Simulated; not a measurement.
# Zone-centre vibrations of SnO₂

A single layer of SnO₂ with a hexagonal cell, 2.4 Å from its lowest to its highest nuclei; a = 3.039 Å in the plane. The modes were computed with LDA by linear response (a plane-wave cutoff of 420 eV and 12 × 12 × 1 k-points). Each line is drawn with a width of 6 cm⁻¹, chosen for the plot; the lines are those of transverse modes.

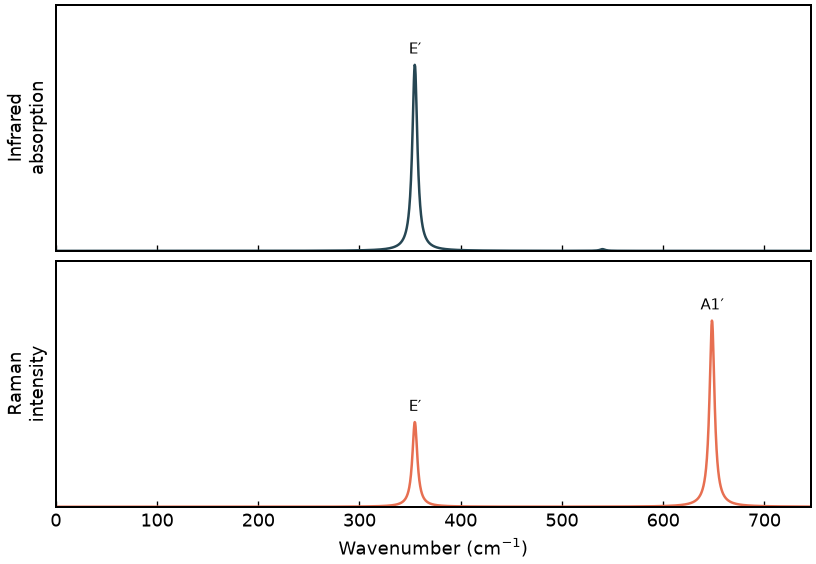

## Read from the plot

1. At which wavenumber is the strongest infrared line?
2. How many lines does the infrared spectrum show, counting those above 3 % of the strongest?
3. Is there a mode that shows in both spectra, and what does that say about the crystal?

## Answers

1. 354.7 cm⁻¹.
2. One, although there are 6 optical modes at the zone centre.
3. Yes, at 355 cm⁻¹, so the crystal has no centre of inversion.

| frequency (cm⁻¹) | modes | symmetry | infrared (strongest = 100) | Raman (strongest = 100) |
| --- | --- | --- | --- | --- |
| 68.0 | 2 | E″ | 0 | 0 |
| 354.7 | 2 | E′ | 100 | 46 |
| 540.1 | 1 | A2″ | 0.9 | 0 |
| 648.3 | 1 | A1′ | 0 | 100 |

Away from the zone centre this structure has imaginary frequencies with LDA, so it isn't stable at this level.

Measured cost: 3.7 min on 8 threads of Arm Neoverse V2, shared host (DFPT phonons and Raman tensors, LDA, SnO2, 3 atoms, k-mesh 12×12×1, cutoff 420 eV).
